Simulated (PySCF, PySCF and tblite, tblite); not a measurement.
# C7H14Ge: conformers and averaged spectra, part 2 of 2

PySCF and tblite. Atoms count from 0. The steps go on from the part before.

## 8. Shieldings, conformer 3: B97-2/pcSseg-1 in acetone

Job settings and geometry (Å):

```
{"job": {"xc": "B97-2", "basis": "pcSseg-1", "solvent": "acetone", "kind": "nmr", "pop": false}, "charge": 0, "multiplicity": 1}
Ge     2.661153    -0.061530     0.361175
C      0.919028    -0.487978    -0.499634
C      0.255327     0.755003    -1.090791
C     -0.462188     1.610882    -0.049949
C     -1.833120     1.103491     0.287658
C     -2.245541    -0.154932     0.286357
C     -1.418225    -1.380897     0.031153
C      0.030181    -1.227908     0.496440
H      3.601513     0.616778    -0.587926
H      3.345311    -1.299064     0.854476
H      2.526016     0.836680     1.551759
H      1.137423    -1.166846    -1.333166
H     -0.468009     0.465829    -1.857372
H      1.023202     1.359594    -1.584996
H      0.151014     1.676036     0.856710
H     -0.565164     2.628640    -0.435442
H     -2.550219     1.876457     0.535194
H     -3.285509    -0.353214     0.514023
H     -1.877340    -2.214949     0.568939
H     -1.442026    -1.639183    -1.032652
H      0.024763    -0.705359     1.456945
H      0.461998    -2.218145     0.670247
```

Output:

```text
coarse grid: 78288 points
cycle   1  E = -2352.2594077848  dE =  1.645e-01  |g| = 8.228e-01  |ddm| = 4.279e+00
cycle   2  E = -2352.2239936721  dE =  3.541e-02  |g| = 8.656e-01  |ddm| = 1.092e+00
cycle   3  E = -2352.3316473946  dE = -1.077e-01  |g| = 1.146e-01  |ddm| = 7.240e-01
cycle   4  E = -2352.3343080021  dE = -2.661e-03  |g| = 3.923e-02  |ddm| = 1.417e-01
cycle   5  E = -2352.3346426204  dE = -3.346e-04  |g| = 7.128e-03  |ddm| = 4.100e-02
cycle   6  E = -2352.3346543378  dE = -1.172e-05  |g| = 1.114e-03  |ddm| = 8.473e-03
cycle   7  E = -2352.3346545607  dE = -2.230e-07  |g| = 5.648e-04  |ddm| = 1.439e-03
final grid: 166704 points
cycle   8  E = -2352.3347162826  dE = -1.116e-07  |g| = 7.025e-04  |ddm| = 3.589e-03
cycle   9  E = -2352.3347161686  dE =  1.141e-07  |g| = 9.838e-04  |ddm| = 1.229e-03
cycle  10  E = -2352.3347163979  dE = -2.293e-07  |g| = 1.001e-04  |ddm| = 7.335e-04
cycle  11  E = -2352.3347164004  dE = -2.523e-09  |g| = 1.055e-05  |ddm| = 8.503e-05
cycle  12  E = -2352.3347164004  dE = -2.183e-11  |g| = 4.247e-06  |ddm| = 1.603e-05
converged SCF energy = -2352.3347164004

GIAO shielding tensors (ppm)
atom      isotropic    diamagn.    paramagn.     s11        s22        s33       span
  0 Ge    1549.360    2756.368   -1207.008   1451.104   1502.683   1694.293    243.188
  1 C      155.920     248.331     -92.410    144.769    159.400    163.592     18.823
  2 C      153.700     247.694     -93.994    141.099    155.702    164.300     23.200
  3 C      157.508     248.620     -91.112    149.089    153.858    169.577     20.488
  4 C       49.069     253.870    -204.801    -58.026     54.796    150.437    208.463
  5 C       49.007     253.722    -204.715    -58.955     55.328    150.647    209.601
  6 C      154.475     247.767     -93.292    144.805    151.614    167.006     22.201
  7 C      152.349     248.856     -96.507    136.579    150.805    169.665     33.086
  8 H       28.542      29.685      -1.143     21.819     23.204     40.602     18.783
  9 H       28.542      29.573      -1.032     21.660     23.648     40.316     18.656
 10 H       28.406      29.688      -1.282     21.607     24.761     38.850     17.244
 11 H       29.837      32.145      -2.308     26.053     27.875     35.582      9.529
 12 H       29.502      31.990      -2.488     26.387     27.422     34.697      8.311
 13 H       29.832      31.745      -1.913     24.164     29.450     35.881     11.717
 14 H       29.301      31.608      -2.306     24.900     29.997     33.007      8.108
 15 H       29.583      30.080      -0.497     23.949     28.315     36.486     12.537
 16 H       25.731      29.468      -3.737     23.085     26.637     27.470      4.385
 17 H       25.713      29.202      -3.489     23.098     26.702     27.339      4.241
 18 H       29.445      29.555      -0.111     23.817     28.114     36.404     12.587
 19 H       29.375      30.633      -1.258     26.163     27.609     34.353      8.190
 20 H       29.928      32.674      -2.745     26.042     30.869     32.873      6.831
 21 H       29.748      31.670      -1.922     23.068     30.343     35.832     12.764
```

Wall time 46 s (1 thread of Arm Neoverse V1, shared host); peak memory 1.4 GiB.

Key values: HOMO -6.69 eV, LUMO 0.54 eV; dipole 0.97 D.

## 9. Single-point energy, conformer 3: B3LYP/def2-SVP in acetone

Changed since step 8:

```diff
@@ -1,2 +1,2 @@
-{"job": {"xc": "B97-2", "basis": "pcSseg-1", "solvent": "acetone", "kind": "nmr", "pop": false}, "charge": 0, "multiplicity": 1}
+{"job": {"xc": "B3LYP", "basis": "def2-SVP", "solvent": "acetone", "kind": "sp"}, "charge": 0, "multiplicity": 1}
 Ge     2.661153    -0.061530     0.361175
```

Output:

```text
coarse grid: 78288 points
cycle   1  E = -2351.6584733862  dE =  1.875e-01  |g| = 5.823e-01  |ddm| = 4.872e+00
cycle   2  E = -2351.6202599814  dE =  3.821e-02  |g| = 7.197e-01  |ddm| = 1.323e+00
cycle   3  E = -2351.7286128121  dE = -1.084e-01  |g| = 7.262e-02  |ddm| = 8.206e-01
cycle   4  E = -2351.7297765302  dE = -1.164e-03  |g| = 2.763e-02  |ddm| = 1.215e-01
cycle   5  E = -2351.7299461209  dE = -1.696e-04  |g| = 6.947e-03  |ddm| = 3.576e-02
cycle   6  E = -2351.7299579091  dE = -1.179e-05  |g| = 1.250e-03  |ddm| = 1.070e-02
cycle   7  E = -2351.7299582639  dE = -3.548e-07  |g| = 3.101e-04  |ddm| = 1.395e-03
final grid: 166704 points
cycle   8  E = -2351.7300356420  dE = -1.411e-07  |g| = 3.662e-04  |ddm| = 4.872e-03
cycle   9  E = -2351.7300356104  dE =  3.169e-08  |g| = 5.159e-04  |ddm| = 8.422e-04
cycle  10  E = -2351.7300356726  dE = -6.228e-08  |g| = 6.175e-05  |ddm| = 4.808e-04
cycle  11  E = -2351.7300356736  dE = -9.295e-10  |g| = 1.270e-05  |ddm| = 6.954e-05
converged SCF energy = -2351.7300356736
```

Wall time 17 s (1 thread of Arm Neoverse V1, shared host); peak memory 1.1 GiB.

Key values: HOMO -6.60 eV, LUMO 0.54 eV; dipole 1.01 D.

## 10. Boltzmann average: properties at B97-2/pcSseg-1 in acetone

Job settings and geometry (Å):

```
{"job": {"study": "conf", "smiles": "[GeH3][CH]1CCC=CCC1", "search": {"seed": 9029, "n_embed": 60, "ff_keep": 14, "window": 3.0, "nmax": 6, "temps": [250, 273.15, 298.15, 323.15, 373.15], "t_ref": 298.15, "order": 0.0005}, "level": {"nmr": {"xc": "B97-2", "basis": "pcSseg-1", "solvent": "acetone"}, "sp": {"xc": "B3LYP", "basis": "def2-SVP", "solvent": "acetone"}}, "kind": "conf"}, "charge": 0, "multiplicity": 1}
Ge     2.854330    -0.049082     0.077672
C      0.901480     0.186413     0.384918
C      0.243417    -1.183598     0.519946
C     -1.221156    -1.133519     0.970231
C     -2.154213    -0.767370    -0.144823
C     -2.116683     0.387987    -0.788644
C     -1.136242     1.481478    -0.487006
C      0.316011     1.052605    -0.726449
H      3.129542    -0.773798    -1.202353
H      3.505821    -0.844043     1.167584
H      3.575482     1.261150    -0.009064
H      0.777232     0.720074     1.334991
H      0.810299    -1.762302     1.257441
H      0.307863    -1.714193    -0.434086
H     -1.501805    -2.110929     1.367057
H     -1.314121    -0.405449     1.782593
H     -2.883500    -1.513964    -0.427306
H     -2.815592     0.576079    -1.591878
H     -1.357191     2.345704    -1.116201
H     -1.242514     1.794082     0.556851
H      0.380181     0.517114    -1.677760
H      0.930948     1.954947    -0.814563
```

Output:

```text
conformer  sym    E(xTB)   E(DFT)   G(298.15 K)  weight  dipole/D
    1     Cs      0.142    0.000    0.000   0.7093    0.953
    2     Cs      0.000    0.913    1.208   0.0924    0.994
    3     C1      1.185    1.016    0.755   0.1983    1.013

mean shielding (ppm) by class
class atoms           250 K   273.15 K   298.15 K   323.15 K   373.15 K
  0 Ge 0           1541.191   1541.739   1542.263   1542.724   1543.488
  1 C  1            150.275    150.407    150.536    150.651    150.847
  2 C  2,7          152.853    152.862    152.872     152.88    152.894
  3 C  3,6          153.141    153.245    153.346    153.436    153.585
  4 C  4,5           46.595     46.653      46.71      46.76     46.846
  5 H  8,9,10        28.535     28.531     28.528     28.525      28.52
  6 H  11              29.9     29.891     29.883     29.876     29.864
  7 H  12,21         29.882     29.879     29.875     29.872     29.867
  8 H  13,20          30.43     30.408     30.387     30.369     30.338
  9 H  14,18         29.393     29.391     29.389     29.387     29.385
 10 H  15,19         29.422     29.425     29.428     29.431     29.436
 11 H  16,17         25.442     25.449     25.456     25.463     25.474
```

The search (ETKDG and KDG, UFF, GFN2-xTB) embedded 60 structures, kept 5 distinct ones after the force field and 5 after xTB; 3 were carried on (window 3.0 kcal/mol at the search's own energies). Energies: B3LYP/def2-SVP in acetone with D3(BJ).

The conformers at 298 K:

```csv
no.,group,mirror pair,ΔE xTB,ΔE DFT,ΔG,weight (%),μ (D),"A, B, C (GHz)"
1,Cs,no,0.14,0.00,0.00,70.9,0.95,"3.12, 0.71, 0.61"
2,Cs,no,0.00,0.91,1.21,9.2,0.99,"2.44, 0.91, 0.81"
3,C1,yes,1.19,1.02,0.76,19.8,1.01,"2.91, 0.78, 0.69"
```

Energies in kcal/mol. ΔG holds xTB vibrations and rotation, symmetry numbers and mirror pairs.

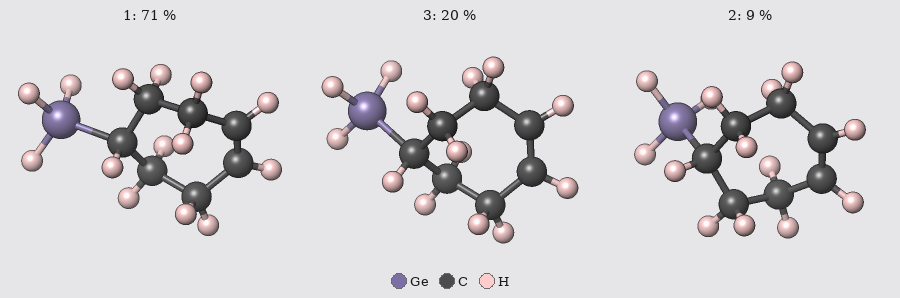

Conformers, most populated first.

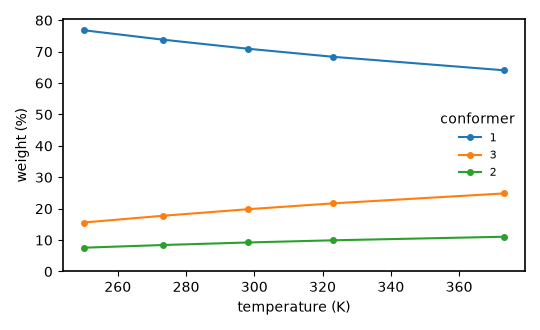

Weights against temperature.

How the weights hang on the way they are made:

```csv
scheme,1,3,2,mean μ (D)
DFT free energy,71,20,9,0.97
"DFT energy, symmetry counted",64,23,14,0.97
DFT energy alone,72,13,15,0.97
"xTB energy, symmetry counted",38,13,49,0.98
xTB free energy,49,13,38,0.98
lowest conformer only,100,0,0,0.95
equal weights,33,33,33,0.99
conformers found from three starts alone,0,100,0,1.01
```

Shifts against references run at the same level ($^{13}$C TMS 187.1, $^{1}$H TMS 31.80 ppm of shielding), by class of atoms, at 298 K:

```csv
atoms,environment,no. 1,no. 3,no. 2,average
"C4, C5",alkene CH,140.9,138.0,141.3,140.4
C1,sp3 CH bonded to Ge,37.7,31.1,38.8,36.5
"C2, C7",sp3 CH2 in a ring,34.3,34.0,33.8,34.2
"C3, C6",allylic sp3 CH2,34.7,31.1,31.7,33.7
"H16, H17",hydrogen on an alkene CH,6.41,6.08,6.39,6.34
"H8, H9, H10",hydrogen on a germanium bonded to C,3.24,3.30,3.47,3.27
"H14, H18",hydrogen on an allylic sp3 CH2,2.39,2.43,2.54,2.41
"H15, H19",hydrogen on an allylic sp3 CH2,2.40,2.32,2.23,2.37
"H12, H21",hydrogen on an sp3 CH2 in a ring,1.90,2.17,1.58,1.92
H11,hydrogen on an sp3 CH bonded to Ge,1.83,1.96,2.49,1.92
"H13, H20",hydrogen on an sp3 CH2 in a ring,1.20,1.92,1.93,1.41
Ge0,"germanium bonded to C, 3 H",1537 (σ),1549 (σ),1569 (σ),1542 (σ)
```

Effective distances for nuclear Overhauser effects, ⟨r⁻⁶⟩^(−1/6) over all pairs of two classes (Å): H12···H13 1.98; H14···H15 1.98; H11···H12 2.45; H11···H15 2.52; H14···H16 2.67; H12···H14 2.69; H12···H15 2.82; H13···H14 2.83.

## 11. Results

The summary covers parts 1 to 2.

| quantity | value |
| --- | --- |
| conformers | 3; the first in weight is no. 1 (Cs), 71 % at 298 K |
| root-mean-square dipole | 0.97 D |
| averaged $^{13}$C shifts (B97-2/pcSseg-1 in acetone) | 140.4, 36.5, 34.2, 33.7 ppm |
| averaged $^{1}$H shifts (B97-2/pcSseg-1 in acetone) | 6.34, 3.27, 2.41, 2.37, 1.92, 1.92, 1.41 ppm |

At 298 K conformer 1 holds 71 % of the ensemble (77 % at 250 K, 64 % at 373 K). xTB puts no. 2 lowest, DFT no. 1. Among conformers over 5 %, C1 differs by 7.7 ppm, while the average moves by 0.6 ppm from 250 to 373 K. Spin-orbit coupling is left out, which matters at and beside the heavy atoms.
